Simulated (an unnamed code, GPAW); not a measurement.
**2H-CrOSe bilayer, AA: converging a work function**

How do cutoff, mesh, smearing and the dipole layer change the work function of 2H-CrOSe bilayer, AA?

Main program and level: GPAW 26.7.0 and the unnamed code; unnamed-code plane waves; layer without images along its normal, relaxation of atoms and in-plane cell, with D3(BJ) dispersion, in the first sound run; inputs show where later runs differ.

### Step 1. Starting point

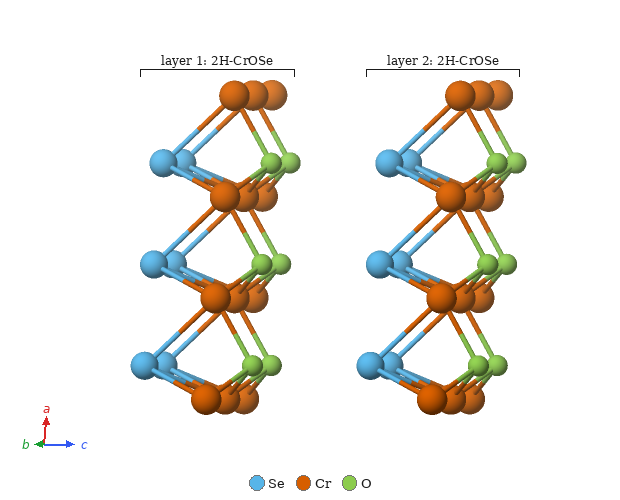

The cell as given, from the side, with the c axis across the page (selenium blue, chromium orange, oxygen green). 3×2×1 cells are drawn. Bonds to atoms that aren't drawn are left out. Some periodic images of atoms are drawn too.

The cell holds 6 atoms: 2 Se, 2 Cr and 2 O. Cell: a = 2.927 Å, b = 2.927 Å, c = 22.475 Å, α = 90.0°, β = 90.0°, γ = 120.0°. Regions: layer 1: 2H-CrOSe, 3 atoms (1 Se, 1 Cr and 1 O); layer 2: 2H-CrOSe, 3 atoms (1 Se, 1 Cr and 1 O). Vacuum lies along c.

### Step 2. Relaxation

Forces are removed first; all later runs use this geometry.

input.yaml

```yaml
crystal:
  lattice:
    - [2.926782, 0.0, 0.0]
    - [-1.463391, 2.5346675633, 0.0]
    - [0.0, 0.0, 22.4749512757]
  atoms:
    - { symbol: Se, position: [0.3333333333, 0.6666666667, 0.3114578499] }
    - { symbol: Cr, position: [0.0, 0.0, 0.3916765575] }
    - { symbol: O, position: [0.3333333333, 0.6666666667, 0.4332590321] }
    - { symbol: Se, position: [0.3333333333, 0.6666666667, 0.5667409679] }
    - { symbol: Cr, position: [0.0, 0.0, 0.6469596755] }
    - { symbol: O, position: [0.3333333333, 0.6666666667, 0.6885421501] }
  periodic: [true, true, false]
kpoints:
  mp_grid: { grid: [12, 12, 1] }
hamiltonian:
  xc: pbe
  dispersion: d3bj
scf:
  occupations: { method: fermi_dirac, width: 0.05 }
relax:
  f_tol: 0.01
  max_steps: 90
  cell: {}
```

The run is started by

```sh
dft run input.yaml --threads 4 --pin off --max-ram 8192MiB --backend cpu --events-out ev --progress --plain --runs-dir out
```

Numbers of over 12 decimals in the logs are rounded to 6 here.

The log of the run:

```text
Warning: crystal.periodic: the lattice vector that does not repeat stood 0.000° off the slab's normal, 22.475 Å along it as the deck builds it. The run solves the slab on a vector along the normal, 40.750 Å long, with every atom where it was (on the deck's vector they left 14.00 Å outside them, and the widest stretch free of ions among them is 3.00 Å). A fractional position that the run reports is one of the run's ce [...]
crystal.periodic: the lattice vector that does not repeat stood 0.000° off the slab's normal, 22.475 Å along it as the deck builds it. The run solves the slab on a vector along the normal, 40.750 Å long, with every atom where it was (on the deck's vector they left 14.00 Å outside them, and the widest stretch free of ions among them is 3.00 Å). A fractional position that the run reports is one of the run's cell, which [...]
Engine: dft, x86_64-unknown-linux-gnu
Pseudopotentials: kind: paw
Pseudopotential: Se, paw, valence charge 16, recommended cutoff 420 eV (normal), Se.paw
Pseudopotential: Cr, paw, valence charge 14, recommended cutoff 420 eV (normal), Cr.paw
Pseudopotential: O, paw, valence charge 6, recommended cutoff 420 eV (normal), O.paw
Functional definition: PBE
  parameter kappa = 0.804
  parameter beta = 0.066725
  exchange = pbe_x(kappa = kappa, mu = beta*pi^2/3)
  correlation = pbe_c(beta = beta)
Crystal: 6 atoms, lattice volume = 302.300 Å³
Basis set: ecut = 420 eV, 5873 PW (Γ), exchange–correlation on 40×40×576 points (8 copies of the dense FFT grid, shifted against one another)
Bands: 44, of which v1, the nominal top of the filled ones, is band 36 counted from 1 (35 counted from 0)
Symmetry: 6 space group operations
Space group: P3m1 (ITA 156), of the structure as read, at distance tolerance 6.7e-5 Å
k-points: 19 of 144 (time reversal used)
Non-local potential: Se, projectors of the file, l = 0: 2, l = 1: 2, l = 2: 3, l = 3: 1
Non-local potential: Cr, projectors of the file, l = 0: 3, l = 1: 2, l = 2: 3, l = 3: 1
Non-local potential: O, projectors of the file, l = 0: 2, l = 1: 2, l = 2: 1
PAW form: soft (Blöchl's): semilocal exchange-correlation on the pseudo side does not see the compensation charge
PAW one-centre angular grid: Se, 590 points (default); XC on 64 Gauss nodes
PAW one-centre angular grid: Cr, 590 points (default); XC on 64 Gauss nodes
PAW one-centre angular grid: O, 110 points (default); XC on 64 Gauss nodes
Initial density: superposition of atomic densities (neutral atoms: chi_scale 0, normalization atom), corrected by the library's trained network
Initial wavefunctions: pseudopotential atomic-orbital guess
Functional: x = pbe(κ = 0.804, μ = 0.219515), c = pbe(β = 0.066725)
SCF iter   1: F=—  HF=-18830.475799 eV  |F-HF|=—  |Δ(HF+E_count)|=         —  Δρ=1.22e-2  dr2=2.96e0  ethr=1.77e-3  ⟨swp⟩=14.1  Hψ=5146  notcnv=0
preconditioner: auto → LDOS  [metal: Δε(μ)=0.106 eV  Ē_g=8.142 eV  σ=0.050 eV  W_gap=0.49  n_scr=26 (ndim 8)  ℏωp=12.8 eV  f_vac=0.714  D(μ)=3.46/eV (n_scr^D=18)  β→1.0]
SCF iter   2: F=—  HF=-18830.799781 eV  |F-HF|=—  |Δ(HF+E_count)|=   3.24e-1  Δρ=3.65e-2  dr2=2.12e1  ethr=1.77e-3  ⟨swp⟩=3.2  Hψ=1472  notcnv=0  defer=14  recentre
SCF iter   3: F=—  HF=-18830.427249 eV  |F-HF|=—  |Δ(HF+E_count)|=   3.73e-1  Δρ=7.66e-3  dr2=1.02e0  ethr=1.77e-3  ⟨swp⟩=3.2  Hψ=1333  notcnv=0  defer=16
SCF iter   4: F=—  HF=-18830.420456 eV  |F-HF|=—  |Δ(HF+E_count)|=   6.79e-3  Δρ=2.32e-3  dr2=1.08e-1  ethr=1.42e-3  ⟨swp⟩=1.7  Hψ=1136  notcnv=0  defer=4
SCF iter   5: F=—  HF=-18830.417011 eV  |F-HF|=—  |Δ(HF+E_count)|=   3.45e-3  Δρ=1.13e-3  dr2=2.49e-2  ethr=1.49e-4  ⟨swp⟩=2.6  Hψ=1251  notcnv=0  defer=14
SCF iter   6: F=—  HF=-18830.417131 eV  |F-HF|=—  |Δ(HF+E_count)|=   1.21e-4  Δρ=3.68e-4  dr2=2.64e-3  ethr=3.45e-5  ⟨swp⟩=1.6  Hψ=879  notcnv=0  defer=14
SCF iter   7: F=—  HF=-18830.417151 eV  |F-HF|=—  |Δ(HF+E_count)|=   2.02e-5  Δρ=1.21e-4  dr2=1.87e-4  ethr=3.67e-6  ⟨swp⟩=1.8  Hψ=1017  notcnv=0  defer=14
SCF iter   8: F=—  HF=-18830.417159 eV  |F-HF|=—  |Δ(HF+E_count)|=   7.14e-6  Δρ=4.81e-5  dr2=1.05e-5  ethr=2.60e-7  ⟨swp⟩=2.6  Hψ=1228  notcnv=0  defer=14
SCF iter   9: F=—  HF=-18830.417317 eV  |F-HF|=—  |Δ(HF+E_count)|=   1.58e-4  Δρ=1.16e-5  dr2=3.73e-6  ethr=1.46e-8  ⟨swp⟩=3.1  Hψ=1571  notcnv=0  defer=14
SCF iter  10: F=—  HF=-18830.417317 eV  |F-HF|=—  |Δ(HF+E_count)|=   6.23e-8  Δρ=4.41e-6  dr2=1.45e-7  ethr=5.18e-9  ⟨swp⟩=1.8  Hψ=1000  notcnv=0  defer=14
SCF iter  11: F=-18830.417317 eV  HF=-18830.417317 eV  |F-HF|=1.27e-8  |Δ(HF+E_count)|=   7.42e-8  Δρ=1.80e-6  dr2=3.05e-8  ethr=1.39e-10  ⟨swp⟩=6.7  Hψ=3450  notcnv=0
SCF 1 converged in 11 iterations: F = -18830.417317 eV  dr2 = 3.05e-8
  greatest PAW one-centre occupation: 1.000 electrons in one spin orbital (limit 2), on the Cr atom at site 4 (counted from 0), in its partial waves of l = 0
relax step   1: F+E_penalty+E_count = -18830.41731678 eV  Δ(F+E_penalty+E_count) = +0.000e0 eV  max|allowed force component| = 1.107e0 eV/Å  Δτ_max = 0.0000 Å  P = -2.779 N/m  Ω = 302.300 Å³  fix = [c, alpha, beta]  reactions: c -0.000 N/m  (11 SCF iters, dr2 threshold 1.00e-7 eV, accepted)
Crystal: 6 atoms, lattice volume = 297.818 Å³
Basis set: ecut = 420 eV, 5789 PW (Γ), exchange–correlation on 40×40×576 points (8 copies of the dense FFT grid, shifted against one another)
Initial density: handed on by an earlier stage of this run
Initial wavefunctions: those handed on with the density
iter 1 solved again at ethr=1.05e-3 eV; its pass at ethr=3.10e-3 eV (dr2=7.54e-1 eV) is discarded
SCF iter   1: F=—  HF=-18830.601793 eV  |F-HF|=—  |Δ(HF+E_count)|=         —  Δρ=1.58e-2  dr2=7.57e-1  ethr=1.05e-3  ⟨swp⟩=1.9  Hψ=5372  notcnv=0
preconditioner: auto → LDOS  [metal: Δε(μ)=0.038 eV  Ē_g=8.295 eV  σ=0.050 eV  W_gap=0.19  n_scr=26 (ndim 8)  ℏωp=12.9 eV  f_vac=0.712  D(μ)=3.00/eV (n_scr^D=16)  β→1.0]
SCF iter   2: F=—  HF=-18830.591521 eV  |F-HF|=—  |Δ(HF+E_count)|=   1.03e-2  Δρ=1.58e-2  dr2=8.83e-1  ethr=1.05e-3  ⟨swp⟩=2.9  Hψ=1946  notcnv=0
SCF iter   3: F=—  HF=-18830.491829 eV  |F-HF|=—  |Δ(HF+E_count)|=   9.97e-2  Δρ=4.47e-3  dr2=7.92e-2  ethr=1.05e-3  ⟨swp⟩=3.1  Hψ=1631  notcnv=0  defer=14
SCF iter   4: F=—  HF=-18830.482158 eV  |F-HF|=—  |Δ(HF+E_count)|=   9.67e-3  Δρ=5.96e-4  dr2=2.52e-3  ethr=1.10e-4  ⟨swp⟩=3.2  Hψ=1640  notcnv=0  defer=14
SCF iter   5: F=—  HF=-18830.482161 eV  |F-HF|=—  |Δ(HF+E_count)|=   3.01e-6  Δρ=2.39e-4  dr2=5.85e-4  ethr=3.49e-6  ⟨swp⟩=3.5  Hψ=1595  notcnv=0  defer=14
[...]
SCF iter   8: F=-18830.509410 eV  HF=-18830.509409 eV  |F-HF|=9.96e-7  |Δ(HF+E_count)|=   4.14e-6  Δρ=8.90e-6  dr2=5.06e-7  ethr=8.33e-10  ⟨swp⟩=6.2  Hψ=4504  notcnv=0
SCF 3 converged in 8 iterations: F = -18830.509410 eV  dr2 = 5.06e-7
relax step   3: F+E_penalty+E_count = -18830.50941007 eV  Δ(F+E_penalty+E_count) = -2.703e-2 eV  max|allowed force component| = 2.957e-1 eV/Å  Δτ_max = 0.0878 Å  P = +1.892 N/m  Ω = 295.340 Å³  energy of the carried Pulay correction = +3.955e-3 eV  fix = [c, alpha, beta]  reactions: c +0.000 N/m  (8 SCF iters, dr2 threshold 6.00e-7 eV, accepted)
[...]
relax step   4: F+E_penalty+E_count = -18830.50296973 eV  Δ(F+E_penalty+E_count) = +6.440e-3 eV  max|allowed force component| = 5.133e-1 eV/Å  Δτ_max = 0.0375 Å  P = -0.943 N/m  Ω = 296.630 Å³  energy of the carried Pulay correction = +3.215e-3 eV  fix = [c, alpha, beta]  (9 SCF iters, dr2 threshold 6.00e-7 eV, rejected (line search))
[...]
relax step   5: F+E_penalty+E_count = -18830.51482985 eV  Δ(F+E_penalty+E_count) = -5.420e-3 eV  max|allowed force component| = 3.421e-2 eV/Å  Δτ_max = 0.0180 Å  P = +0.116 N/m  Ω = 296.917 Å³  energy of the carried Pulay correction = +3.051e-3 eV  fix = [c, alpha, beta]  reactions: c +0.000 N/m  (13 SCF iters, accepted)
[...]
relax step   6: F+E_penalty+E_count = -18830.51511749 eV  Δ(F+E_penalty+E_count) = -2.876e-4 eV  max|allowed force component| = 1.060e-2 eV/Å  Δτ_max = 0.0242 Å  P = +0.059 N/m  Ω = 297.008 Å³  energy of the carried Pulay correction = +2.999e-3 eV  fix = [c, alpha, beta]  reactions: c +0.000 N/m  (10 SCF iters, dr2 threshold 7.31e-8 eV, accepted)
[...]
relax step   7: F+E_penalty+E_count = -18830.51511893 eV  Δ(F+E_penalty+E_count) = -1.435e-6 eV  max|allowed force component| = 4.155e-3 eV/Å  Δτ_max = 0.0054 Å  P = +0.000 N/m  Ω = 297.085 Å³  energy of the carried Pulay correction = +2.955e-3 eV  fix = [c, alpha, beta]  reactions: c +0.000 N/m  (9 SCF iters, dr2 threshold 7.03e-9 eV, accepted)
[...]
relax step   8: F+E_penalty+E_count = -18830.51245988 eV  Δ(F+E_penalty+E_count) = +2.659e-3 eV  max|allowed force component| = 4.047e-3 eV/Å  Δτ_max = 0.0000 Å  P = -0.072 N/m  Ω = 297.085 Å³  fix = [c, alpha, beta]  reactions: c -0.000 N/m  stress off target by 7.20e-2 N/m on what of the cell is left free  SCF on the basis re-selected at this cell (its energy is not comparable with the rows above)  (9 SCF iters)
[...]
relax step   9: F+E_penalty+E_count = -18830.51253364 eV  Δ(F+E_penalty+E_count) = -7.376e-5 eV  max|allowed force component| = 9.701e-4 eV/Å  Δτ_max = 0.0011 Å  P = +0.001 N/m  Ω = 296.970 Å³  energy of the carried Pulay correction = +6.656e-5 eV  fix = [c, alpha, beta]  reactions: c +0.000 N/m  (7 SCF iters, dr2 threshold 3.80e-9 eV, accepted)
iter 1 solved again at ethr=1.28e-7 eV; its pass at ethr=3.10e-3 eV (dr2=9.24e-5 eV) is discarded
SCF iter   1: F=—  HF=-18830.512290 eV  |F-HF|=—  |Δ(HF+E_count)|=         —  Δρ=1.92e-6  dr2=7.28e-9  ethr=1.28e-7  ⟨swp⟩=6.4  Hψ=8875  notcnv=0
eigensolver tolerance schedule: the retry pair's looser diagonalisation over-reported the residual by 12695.08 of it (diagonalisation noise at 1.11 of the residual, at the tolerance the schedule requests for it); recorded, not acted on — ethr = c·dr2/N_el stays at c = 1.0e-1
preconditioner: auto → LDOS  [metal: Δε(μ)=0.054 eV  Ē_g=8.172 eV  σ=0.050 eV  W_gap=0.25  n_scr=26 (ndim 8)  ℏωp=12.9 eV  f_vac=0.713  D(μ)=2.23/eV (n_scr^D=14)  β→1.0]
SCF iter   2: F=—  HF=-18830.512483 eV  |F-HF|=—  |Δ(HF+E_count)|=   1.93e-4  Δρ=2.19e-6  dr2=2.95e-8  ethr=1.01e-11  ⟨swp⟩=6.2  Hψ=3249  notcnv=0
SCF iter   3: F=—  HF=-18830.512483 eV  |F-HF|=—  |Δ(HF+E_count)|=   4.74e-9  Δρ=9.71e-7  dr2=3.55e-9  ethr=1.01e-11  ⟨swp⟩=3.6  Hψ=2020  notcnv=0
SCF iter   4: F=—  HF=-18830.512483 eV  |F-HF|=—  |Δ(HF+E_count)|=   1.95e-9  Δρ=6.03e-7  dr2=1.57e-9  ethr=4.94e-12  ⟨swp⟩=1.9  Hψ=1052  notcnv=0
SCF iter   5: F=—  HF=-18830.512483 eV  |F-HF|=—  |Δ(HF+E_count)|=  3.64e-10  Δρ=4.82e-7  dr2=1.15e-9  ethr=2.18e-12  ⟨swp⟩=2.8  Hψ=1240  notcnv=0
SCF iter   6: F=—  HF=-18830.512483 eV  |F-HF|=—  |Δ(HF+E_count)|=  2.55e-10  Δρ=1.79e-7  dr2=2.00e-10  ethr=1.60e-12  ⟨swp⟩=2.8  Hψ=1259  notcnv=0
SCF iter   7: F=—  HF=-18830.512483 eV  |F-HF|=—  |Δ(HF+E_count)|=  1.02e-10  Δρ=7.41e-8  dr2=4.31e-11  ethr=1.00e-12  ⟨swp⟩=2.0  Hψ=1078  notcnv=0
SCF iter   8: F=-18830.512483 eV  HF=-18830.512483 eV  |F-HF|=1.71e-10  |Δ(HF+E_count)|=  4.33e-10  Δρ=2.56e-8  dr2=2.97e-12  ethr=1.00e-12  ⟨swp⟩=8.3  Hψ=5170  notcnv=0
SCF 10 converged in 8 iterations: F = -18830.512483 eV  dr2 = 2.97e-12
relax step  10: F+E_penalty+E_count = -18830.51248310 eV  Δ(F+E_penalty+E_count) = +5.054e-5 eV  max|allowed force component| = 9.651e-4 eV/Å  Δτ_max = 0.0000 Å  P = +0.000 N/m  Ω = 296.970 Å³  fix = [c, alpha, beta]  reactions: c +0.000 N/m  stress off target by 2.81e-4 N/m on what of the cell is left free  SCF on the basis re-selected at this cell (its energy is not comparable with the rows above)  (8 SCF iters)
basis re-selected at this cell: Δ(F+E_penalty+E_count) = +5.054e-5 eV, ΔP = -0.001 N/m vs the last step (what re-selecting the basis moved, of the pressure what is left beyond the Pulay correction that the steps carried, after the strain that the cell walked since its last selection, with what the two solves' SCF thresholds leave and, on support functions, any second-order correction that the steps lacked; it is no m [...]
SCF converged after 8 iterations
Free energy (F): -18830.512483 eV
Harris-Foulkes:  -18830.512483 eV  (|F-HF|=1.71e-10)
Internal energy: -18830.493087 eV  (E = F + TS)
E sigma→0 (E₀):  -18830.502785 eV
Entropy (-TS):   -0.019396 eV (-3.233 meV/atom)
Fermi energy:    -5.183416 eV
--- Per-component energies (eV) ---
  E_band       = -2411.144472
  E_kinetic    = 1273.839226
  E_local      = -432761.512917  (includes V_loc(G=0)·N_el)
  E_nonlocal   = -939.029576
  E_hartree    = 215433.033843
  E_xc         = -636.817373
  E_vxc        = -743.035533  (∫ρ·V_xc dr)
  E_paw        = -6525.607863  (= ΣΔE_a)
  E_vpaw       = -107.477952  (= ΣTr[D̂ρ^β])
  E_aug_tail   = 0.004557  (compensation charges beyond the density's cutoff)
  E_ewald      = 205327.105340
  E_disp       = -1.508324  (pairwise vdW)
  E_smearing   = -0.019396  (= −TS)
  E_closure    = -0.000000  (closes the sum)
  Σ components = -18830.512483   (vs F -18830.512483, Δ=0.00e0)
--- Forces (eV/Å), atoms counted from 1 ---
  atom   1  Se    -0.00000000     0.00000000    -0.00071930
  atom   2  Cr     0.00000000    -0.00000000     0.00096517
  atom   3  O      0.00000000     0.00000000    -0.00010098
  atom   4  Se     0.00000000     0.00000000    -0.00042365
  atom   5  Cr    -0.00000000    -0.00000000     0.00079819
  atom   6  O      0.00000000     0.00000000    -0.00051892
  max |Σ_I F_I| component: 5.13e-7 eV/Å
--- 2D stress c σ (N/m, compression-positive) ---
        0.000281      -0.000000       0.000000
        0.000000       0.000281       0.000000
        0.000000       0.000000       0.000000
  P = ½ c Tr σ = 0.0003 N/m
--- Relaxed structure (8 steps of the walk, 7 accepted, 2 SCFs on fresh bases) ---
  F+E_penalty+E_count = -18830.51248310 eV   max|allowed force component| = 9.651e-4 eV/Å   (the final SCF, on the basis selected at the relaxed cell)
  cell:  # Å, volume = 296.9696 Å³
    - [2.900864, 0, 0]
    - [-1.450432, 2.512222, 0]
    - [0, 0, 40.749903]
  atoms:
    - { symbol: Se, position: [0.333333, 0.666667, 0.171392] }
    - { symbol: Cr, position: [2.3352689876797198e-17, 4.934324553817783e-17, 0.213463] }
    - { symbol: O, position: [0.333333, 0.666667, 0.238484] }
    - { symbol: Se, position: [0.333333, 0.666667, 0.314386] }
    - { symbol: Cr, position: [2.472288339180282e-17, 4.9343245538177777e-17, 0.356920] }
    - { symbol: O, position: [0.333333, 0.666667, 0.381266] }
```

It took 38 s on 4 threads of Intel Xeon 6975P-C (Granite Rapids), shared host; peak memory 0.75 GiB; 2.3 min of CPU time.

This run has no spin polarisation, although Cr can carry a moment.

Relaxation path:

```csv
step,energy less that of the first step (eV),largest force component (eV/Å),volume (Å³)
1,0.0000,1.1067,302.30
2,-0.0651,0.6218,297.82
3,-0.0921,0.2957,295.34
4,-0.0857,0.5133,296.63
5,-0.0975,0.0342,296.92
6,-0.0978,0.0106,297.01
7,-0.0978,0.0042,297.09
8*,-0.0951,0.0040,297.09
9,-0.0952,0.0010,296.97
10*,-0.0952,0.0010,296.97
```

Relaxation steps marked * repeat the geometry before them on a plane-wave basis chosen anew for their cell, so energy and pressure can jump there. Relaxation step 4 was tried and not accepted.

The run keeps the 6 symmetry operations that it works with, so distortions that break them were not tested.

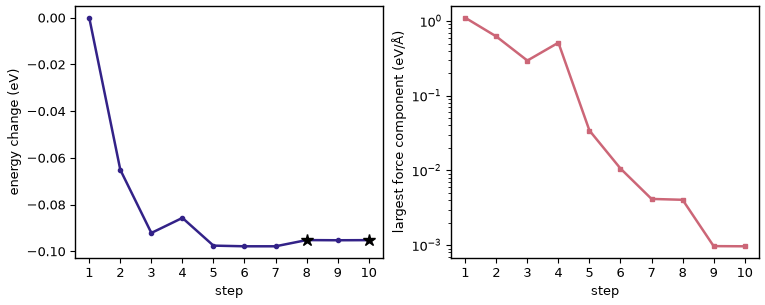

Energy and largest force along the relaxation. Stars mark steps on a basis chosen anew.

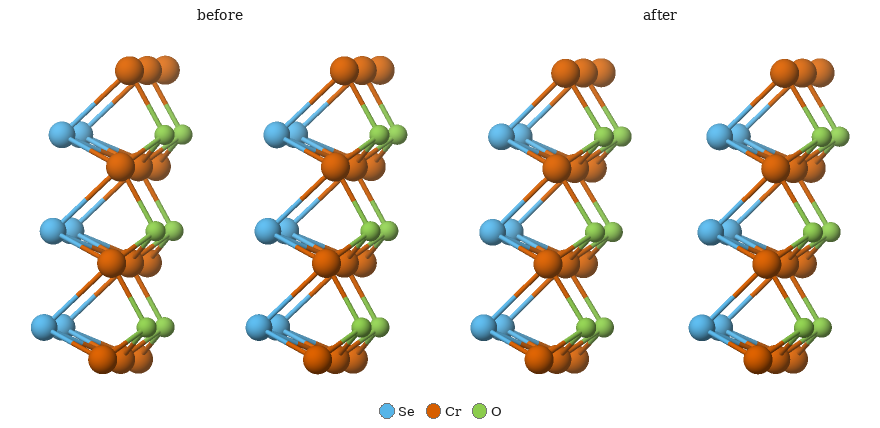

The structure before and after the relaxation, drawn at the same scale. Bonds to atoms that aren't drawn are left out.

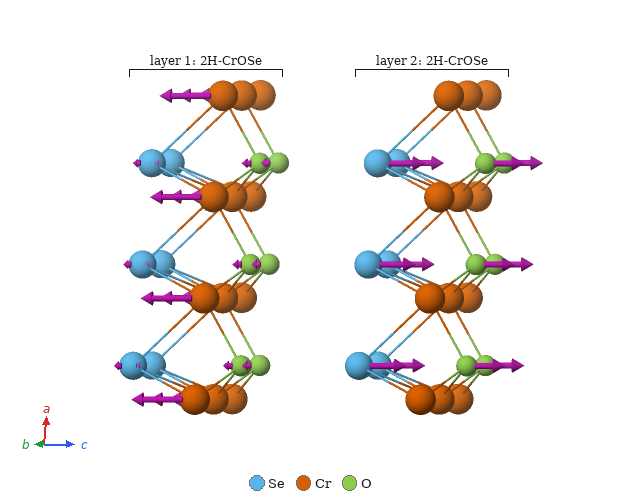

Displacements in the relaxation, exaggerated, measured against the changing cell; the longest in the cell stands for 0.10 Å. Bonds to atoms that aren't drawn are left out. 3×2×1 cells are drawn. Some periodic images of atoms are drawn too.

```csv
cell as run,before,after,change
a (Å),2.927,2.901,-0.9 %
b (Å),2.927,2.901,-0.9 %
```

The atoms that moved most (Å, along periodic axes as changes of fractional coordinates times the final cell, across vacuum about the mean position):

```csv
atom,dx,dy,dz,length
Cr2,0.000,0.000,-0.104,0.104
Se4,0.000,0.000,0.074,0.074
O6,0.000,0.000,0.062,0.062
O3,0.000,0.000,-0.019,0.019
Se1,0.000,0.000,-0.016,0.016
```

Final coordinates:

```xyz
6
Lattice="2.9009 0.0000 0.0000 -1.4504 2.5122 0.0000 0.0000 0.0000 40.7499" Properties=species:S:1:pos:R:3
Se    0.0000    1.6748    6.9842
Cr    0.0000    0.0000    8.6986
O     0.0000    1.6748    9.7182
Se    0.0000    1.6748   12.8112
Cr    0.0000    0.0000   14.5444
O     0.0000    1.6748   15.5366
```

This step gave:

```yaml
free_energy: -18830.5125 eV
smearing_term_ts: 0.01940 eV
symmetry_operations: 6
```

The relaxation lowered the energy of the cell by 0.0952 eV.

(Part 1 of 3 ends here.)

[Logs are printed without paths, hosts, clocks, repeated set-up lines and the standing remarks that a program may print on its own settings, such as how far it seeks lower states.]

[Hosts, paths, dates, database ids (printed as entryN), source tags and the programs' standing remarks are cut or masked in the printed files.]
